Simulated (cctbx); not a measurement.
# What bonding does to the structure factors of SnP

SnP (space group Fm3̄m, No. 225); a = 5.581 Å. Static structure factors of the conventional cell, from a density by PBE in GPAW (a 450 eV cutoff and 7 × 7 × 7 k-points), are set against those of free spherical atoms at the same places. The geometry is the one relaxed with PBE. The right panel gives the relative changes of the structure factors for X-rays and for electrons, without the weakest reflections.

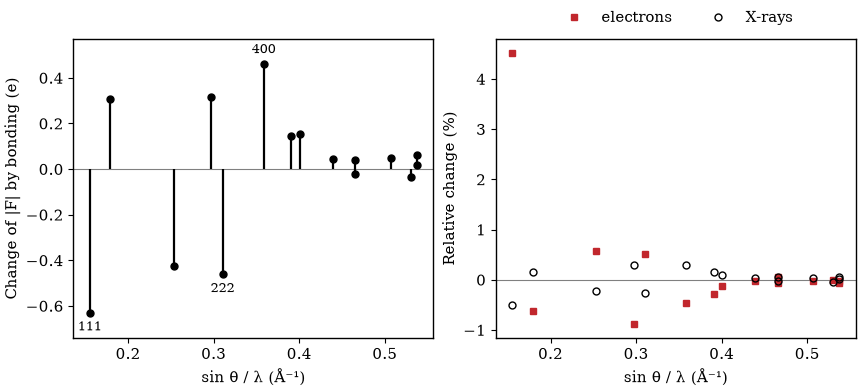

Among the reflections shown the largest change is on 111: |F| goes from 126.02 to 125.39 e, a change of −0.5 %. Electrons feel the nuclei and the electrons together, and at low angles the two nearly cancel, so the same change of density weighs more: for electrons the structure factor of 111 changes by 4.5 %, for X-rays by −0.5 %.

```
reflection  d (Å)  free atoms (e)  crystal (e)  change (e)
       111  3.222          126.02       125.39      −0.629
       200  2.790          209.59       209.90       0.309
       220  1.973          186.19       185.77      −0.424
       311  1.683          105.11       105.42       0.318
       222  1.611          170.84       170.38      −0.461
       400  1.395          159.29       159.75       0.459
       331  1.280           91.19        91.33       0.143
       420  1.248          150.00       150.16       0.152
```

The structure is taken as given: this run doesn't tell whether it is the form that the compound takes at room conditions.

Unless a measurement is named, the values are calculated.

Measured cost of this study's runs, whether or not they are used above (SnP), on shared hosts:

| program | run | level | atoms | k-mesh | cutoff | hardware | wall time |
| --- | --- | --- | --- | --- | --- | --- | --- |
| GPAW | SCF and density | PBE | 2 | 7×7×7 | 450 eV | 4 MPI ranks of AMD EPYC 7B13 (Zen 3) | 5.8 s |
| cctbx | structure factors | – | – | – | – | 1 thread of AMD EPYC 7B13 (Zen 3) | 0.28 s |

Each time is that of one step. Some steps read the files of earlier runs, which need not all be listed here.
